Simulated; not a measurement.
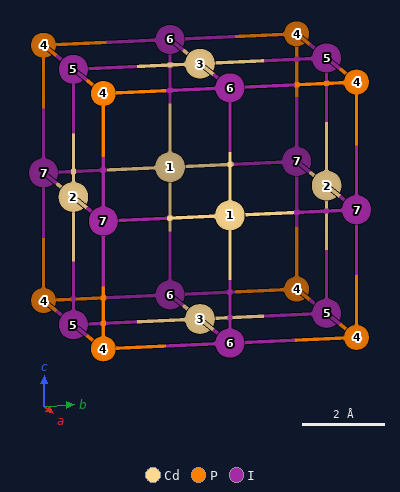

Fig. 1: The input geometry (ball-and-stick view of the cell of the calculation, seen slightly off an axis; atoms are numbered from 1 in the order of the input). An atom can appear more than once, as a periodic image. Near neighbours in the periodic cell (some may lie outside the picture): Cd has 4 I at 3.21 Å; P has 6 I at 3.21 Å; I has 4 Cd at 3.21 Å and 2 P at 3.21 Å.

# Run report: Cd3PI3, single-point calculation

The run: single-point calculation of Cd3PI3 (7 atoms in the cell). Method and program: DFT PBE, scalar-relativistic, plane waves, PAW, no spin polarisation.

The structure was made by swapping elements on the sites of another compound; it need not be a known phase. It belongs to a series of runs on one base structure; here: Ca3PCl3 type (Pm-3m, No. 221). Figures and captions count atoms from 1; the log counts them from 0 in places.

### Input file
```yaml
crystal:
  lattice:
    - [6.4176772917, 0.0, 0.0]
    - [0.0, 6.4176772917, 0.0]
    - [0.0, 0.0, 6.4176772917]
  atoms:
    - { symbol: Cd, position: [0.0, 0.5, 0.5] }
    - { symbol: Cd, position: [0.5, 0.0, 0.5] }
    - { symbol: Cd, position: [0.5, 0.5, 0.0] }
    - { symbol: P, position: [0.0, 0.0, 0.0] }
    - { symbol: I, position: [0.5, 0.0, 0.0] }
    - { symbol: I, position: [0.0, 0.5, 0.0] }
    - { symbol: I, position: [0.0, 0.0, 0.5] }
basis:
  ecutwfc: 420
kpoints:
  mp_grid: { grid: [4, 4, 4] }
hamiltonian:
  xc: pbe
scf:
  occupations: { method: gaussian, width: 0.1 }
  lower_state_search: "off"
output:
  forces: true
  stress: true
  eigenvalues: true
```

Run as:
```bash
dft run input.yaml --threads 1 --pin off --max-ram 2560MiB --backend cpu --events-out ev --progress --plain --runs-dir out
```

### Log
```
Engine: dft, aarch64-unknown-linux-gnu
Pseudopotentials: kind: paw
Pseudopotential: Cd, paw, valence charge 20, recommended cutoff 420 eV (normal), Cd.paw
Pseudopotential: P, paw, valence charge 5, recommended cutoff 420 eV (normal), P.paw
Pseudopotential: I, paw, valence charge 17, recommended cutoff 420 eV (normal), I.paw
Functional definition: PBE
  parameter kappa = 0.804
  parameter beta = 0.06672455060314922
  exchange = pbe_x(kappa = kappa, mu = beta*pi^2/3)
  correlation = pbe_c(beta = beta)
Crystal: 7 atoms, lattice volume = 264.322 Å³
Basis set: ecut = 420 eV, 5185 PW (Γ), exchange–correlation on 90×90×90 points (8 copies of the dense FFT grid, shifted against one another)
Bands: 70, of which v1, the nominal top of the filled ones, is band 58 counted from 1 (57 counted from 0)
Symmetry: 48 space group operations
Space group: Pm-3m (ITA 221), of the structure as read, at distance tolerance 6.4e-5 Å
k-points: 10 of 64
Non-local potential: Cd, projectors of the file, l = 0: 3, l = 1: 2, l = 2: 2, l = 3: 1
Non-local potential: P, projectors of the file, l = 0: 2, l = 1: 2, l = 2: 2
Non-local potential: I, projectors of the file, l = 0: 2, l = 1: 2, l = 2: 2, l = 3: 2
PAW form: soft (Blöchl's): semilocal exchange-correlation on the pseudo side does not see the compensation charge
PAW one-centre angular grid: Cd, 590 points (default); XC on 64 Gauss nodes
PAW one-centre angular grid: P, 110 points (default); XC on 64 Gauss nodes
PAW one-centre angular grid: I, 590 points (default); XC on 64 Gauss nodes
Initial density: superposition of atomic densities (neutral atoms: chi_scale 0, normalization atom), corrected by the library's trained network
Initial wavefunctions: pseudopotential atomic-orbital guess
Functional: x = pbe(κ = 0.804, μ = 0.2195149727645171), c = pbe(β = 0.06672455060314922)
SCF iter   1: F=—  HF=-48055.185927 eV  |F-HF|=—  |Δ(HF+E_count)|=         —  Δρ=7.14e-3  dr2=6.17e-1  ethr=1.77e-3  ⟨swp⟩=8.4  Hψ=2823  notcnv=0  defer=6
preconditioner: auto → LDOS  [metal: Δε(μ)=0.076 eV  Ē_g=9.870 eV  σ=0.100 eV  W_gap=0.36  n_scr=56 (ndim 8)  ℏωp=18.0 eV  f_vac=0.148  D(μ)=9.46/eV (n_scr^D=80)  β→1.0]
SCF iter   2: F=—  HF=-48055.146180 eV  |F-HF|=—  |Δ(HF+E_count)|=   3.97e-2  Δρ=2.33e-3  dr2=3.08e-2  ethr=5.32e-4  ⟨swp⟩=1.0  Hψ=810  notcnv=0  defer=9
SCF iter   3: F=—  HF=-48055.144477 eV  |F-HF|=—  |Δ(HF+E_count)|=   1.70e-3  Δρ=1.86e-3  dr2=1.62e-2  ethr=2.66e-5  ⟨swp⟩=2.1  Hψ=967  notcnv=0  defer=9
SCF iter   4: F=—  HF=-48055.142662 eV  |F-HF|=—  |Δ(HF+E_count)|=   1.81e-3  Δρ=1.18e-3  dr2=6.48e-3  ethr=1.40e-5  ⟨swp⟩=2.0  Hψ=1160  notcnv=0  defer=9
SCF iter   5: F=—  HF=-48055.141451 eV  |F-HF|=—  |Δ(HF+E_count)|=   1.21e-3  Δρ=4.67e-4  dr2=1.55e-3  ethr=5.58e-6  ⟨swp⟩=2.0  Hψ=920  notcnv=0  defer=9
SCF iter   6: F=—  HF=-48055.140974 eV  |F-HF|=—  |Δ(HF+E_count)|=   4.77e-4  Δρ=7.36e-5  dr2=3.94e-5  ethr=1.33e-6  ⟨swp⟩=2.0  Hψ=932  notcnv=0  defer=9
SCF iter   7: F=—  HF=-48055.140930 eV  |F-HF|=—  |Δ(HF+E_count)|=   4.33e-5  Δρ=2.17e-5  dr2=2.17e-6  ethr=3.40e-8  ⟨swp⟩=2.9  Hψ=1067  notcnv=0  defer=9
SCF iter   8: F=—  HF=-48055.140931 eV  |F-HF|=—  |Δ(HF+E_count)|=   6.96e-7  Δρ=9.93e-6  dr2=9.89e-7  ethr=1.87e-9  ⟨swp⟩=2.0  Hψ=1127  notcnv=0  defer=9
SCF iter   9: F=—  HF=-48055.140931 eV  |F-HF|=—  |Δ(HF+E_count)|=   1.28e-7  Δρ=6.75e-6  dr2=3.36e-7  ethr=8.52e-10  ⟨swp⟩=3.0  Hψ=1167  notcnv=0  defer=9
SCF iter  10: F=-48055.140931 eV  HF=-48055.140931 eV  |F-HF|=1.24e-10  |Δ(HF+E_count)|=   2.54e-8  Δρ=1.24e-6  dr2=1.06e-8  ethr=8.62e-11  ⟨swp⟩=10.5  Hψ=3351  notcnv=0
SCF 1 converged in 10 iterations: F = -48055.140931 eV  dr2 = 1.06e-8
  greatest PAW one-centre occupation: 1.000 electrons in one spin orbital (limit 2), on the Cd atom at site 1 (counted from 0), in its partial waves of l = 0
```

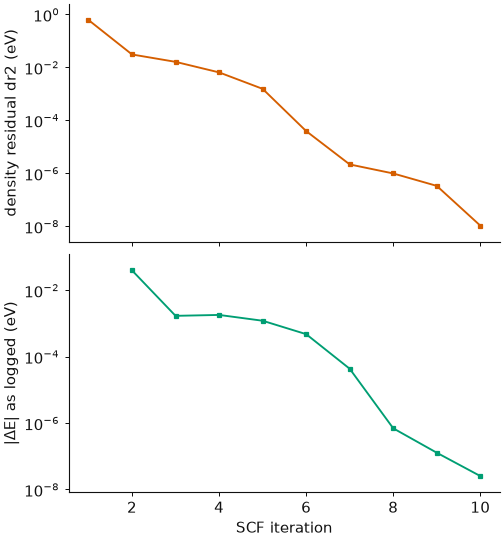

Fig. 2: Convergence of the self-consistent field: density residual dr2 and size of the energy change against the SCF iteration. The residual falls at every step.

```
SCF converged after 10 iterations
Free energy (F): -48055.140931 eV
Harris-Foulkes:  -48055.140931 eV  (|F-HF|=1.24e-10)
Internal energy: -48055.059531 eV  (E = F + TS)
E sigma→0 (E₀):  -48055.100231 eV
Entropy (-TS):   -0.081400 eV (-11.629 meV/atom)
Fermi energy:    6.663117 eV
--- Per-component energies (eV) ---
  E_band       = -2805.660912
  E_kinetic    = 2145.036291
  E_local      = -18648.839997  (includes V_loc(G=0)·N_el)
  E_nonlocal   = -144.731225
  E_hartree    = 8908.268316
  E_xc         = -969.550368
  E_vxc        = -1102.492801  (∫ρ·V_xc dr)
  E_paw        = -27263.155320  (= ΣΔE_a)
  E_vpaw       = -2871.168805  (= ΣTr[D̂ρ^β])
  E_aug_tail   = -0.000010  (compensation charges beyond the density's cutoff)
  E_ewald      = -12082.087218
  E_smearing   = -0.081400  (= −TS)
  E_closure    = 0.000000  (closes the sum)
  Σ components = -48055.140931   (vs F -48055.140931, Δ=0.00e0)
--- Forces (eV/Å), atoms counted from 1 ---
  atom   1  Cd     0.00000000    -0.00000000     0.00000000
  atom   2  Cd     0.00000000    -0.00000000     0.00000000
  atom   3  Cd     0.00000000    -0.00000000    -0.00000000
  atom   4  P      0.00000000    -0.00000000    -0.00000000
  atom   5  I      0.00000000    -0.00000000    -0.00000000
  atom   6  I      0.00000000     0.00000000    -0.00000000
  atom   7  I      0.00000000     0.00000000     0.00000000
  max |Σ_I F_I| component: 3.06e-28 eV/Å
--- Stress (GPa, compression-positive) ---
       -0.368377      -0.000000       0.000000
        0.000000      -0.368377      -0.000000
        0.000000      -0.000000      -0.368377
  P = ⅓ Tr σ = -0.3684 GPa (-3.684 kbar)
--- Band table (eV; the first three rows and the last of 10) ---
  k-point 0: bands = ["-95.9385", "-95.9385", "-95.9385", "-57.0338", "-57.0338", "-57.0338", "-56.9822", "-56.9822", "-56.9822", "-56.9822", "-56.9822", "-56.9822", "-39.4798", "-39.4796", "-39.4796", "-39.4750", "-39.4750", "-39.4750", "-39.4747", "-39.4747", "-39.4747", "-39.4451", "-39.4451", "-39.4451", "-39.4436", "-39.4436", "-39.4434", "-7.3153", "-6.8556", "-6.8556", "-2.7243", "-1.8691", "-1.8691", "-1.8691", "-1.8416", "-1.8416", "-1.8242", "-1.8167", "-1.7932", "-1.7932", "-1.7932", "-1.7794", "-1.7794", "-1.7794", "-1.6960", "-1.6960", "1.5827", "1.5827", "1.5827", "2.9246", "2.9246", "2.9246", "3.2532", "3.2532", "3.2532", "3.8955", "4.8750", "4.8750", "7.8517", "7.8517", "7.8517", "9.7718", "9.7718", "9.7718", "10.2506", "10.2506", "10.2506", "12.5259", "13.1090", "13.1090"]
  k-point 1: bands = ["-95.9385", "-95.9385", "-95.9385", "-57.0338", "-57.0338", "-57.0338", "-56.9822", "-56.9822", "-56.9822", "-56.9822", "-56.9822", "-56.9822", "-39.4797", "-39.4796", "-39.4796", "-39.4750", "-39.4750", "-39.4750", "-39.4747", "-39.4747", "-39.4747", "-39.4451", "-39.4451", "-39.4451", "-39.4436", "-39.4435", "-39.4434", "-7.2490", "-6.8998", "-6.8385", "-2.8499", "-1.8800", "-1.8680", "-1.8667", "-1.8590", "-1.8590", "-1.8382", "-1.8195", "-1.7993", "-1.7993", "-1.7943", "-1.7935", "-1.7935", "-1.7794", "-1.7388", "-1.7338", "1.6957", "1.6957", "1.8841", "2.6083", "2.8436", "2.8436", "3.0136", "3.1928", "3.1928", "4.4497", "5.4196", "5.8014", "6.7619", "7.8485", "7.8485", "9.3523", "9.3523", "9.4514", "10.3745", "10.9802", "10.9802", "11.4723", "11.8130", "12.4352"]
  k-point 2: bands = ["-95.9385", "-95.9385", "-95.9385", "-57.0338", "-57.0338", "-57.0338", "-56.9823", "-56.9822", "-56.9822", "-56.9822", "-56.9822", "-56.9822", "-39.4797", "-39.4797", "-39.4796", "-39.4750", "-39.4748", "-39.4748", "-39.4748", "-39.4748", "-39.4747", "-39.4451", "-39.4451", "-39.4451", "-39.4436", "-39.4435", "-39.4434", "-7.1472", "-6.9795", "-6.8210", "-2.9620", "-1.9414", "-1.9243", "-1.8668", "-1.8381", "-1.8363", "-1.8363", "-1.8243", "-1.8243", "-1.8157", "-1.8011", "-1.8011", "-1.7955", "-1.7793", "-1.7631", "-1.7526", "1.8457", "1.8457", "1.9290", "2.4074", "2.6826", "2.6826", "3.1784", "3.1784", "3.6979", "4.5567", "5.2438", "6.5764", "6.9318", "7.8540", "7.8540", "9.0904", "9.0904", "9.4780", "9.7043", "10.2162", "10.5452", "11.8685", "11.8685", "11.9343"]
  k-point 9: bands = ["-95.9385", "-95.9385", "-95.9385", "-57.0338", "-57.0338", "-57.0338", "-56.9823", "-56.9823", "-56.9823", "-56.9822", "-56.9822", "-56.9822", "-39.4797", "-39.4797", "-39.4797", "-39.4749", "-39.4749", "-39.4749", "-39.4748", "-39.4748", "-39.4748", "-39.4452", "-39.4451", "-39.4451", "-39.4435", "-39.4435", "-39.4435", "-6.9098", "-6.9098", "-6.9098", "-3.5099", "-1.9844", "-1.9844", "-1.9844", "-1.9041", "-1.9041", "-1.9041", "-1.8452", "-1.8452", "-1.8452", "-1.8081", "-1.7990", "-1.7990", "-1.7990", "-1.7888", "-1.7888", "1.3870", "1.3870", "1.3870", "3.7160", "3.7160", "4.0461", "4.0866", "4.0866", "4.0866", "5.2387", "5.2387", "5.2387", "6.3600", "7.8015", "7.8015", "7.8015", "9.0615", "9.0615", "9.0615", "9.8422", "9.8422", "9.8422", "11.1664", "11.1664"]
```

### Key numbers

| quantity | value |
| --- | --- |
| outcome | converged |
| space group (tolerance 0.01 Å) | Pm-3m (221) |
| electrons treated | 116 |
| free energy | −48055.1409 eV |
| Fermi energy | 6.663 eV |
| gap on the k-point mesh | none (metallic) |
| pressure | −0.37 GPa |
| largest force (length of the vector) | under 0.001 eV/Å |
| hardware | 1 thread of Arm Neoverse V1, 24 GiB of memory available, shared host |
| wall time | 15 s |
| peak memory | 0.53 GiB |
